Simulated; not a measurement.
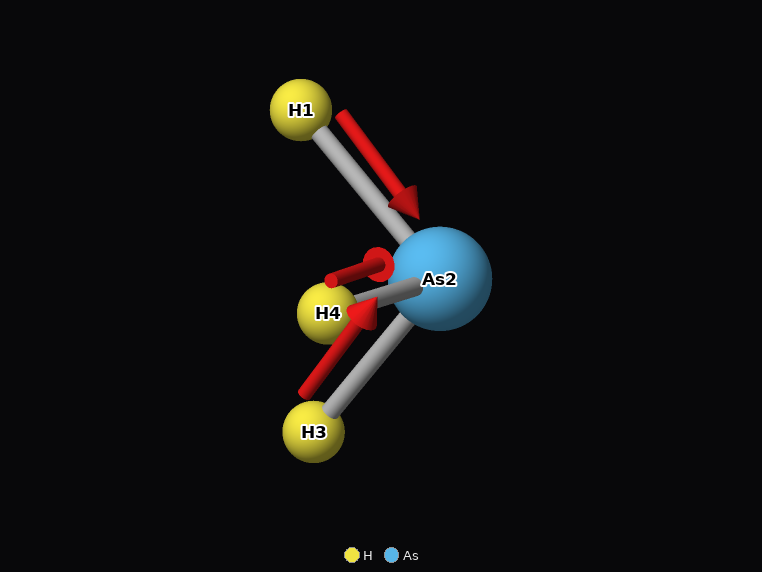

The arrows show one normal mode. Harmonic vibrations computed with RKS PBE0-D4/def2-TZVP at a stationary point of the same level.

Question: What kind of motion is it?

Answer: Mostly in-phase stretching of 3 As–H bonds.

Question: At what wavenumber does it lie?

Answer: 2215 cm⁻¹; it is mode 4 of 6 counted from the lowest.

Time and hardware: the PBE0-D4/def2-TZVP vibrational analysis behind this (4 atoms in its input) needed 3.9 s of wall time on 8 threads of AMD EPYC 7B13. The host was shared, and the program was a development build.
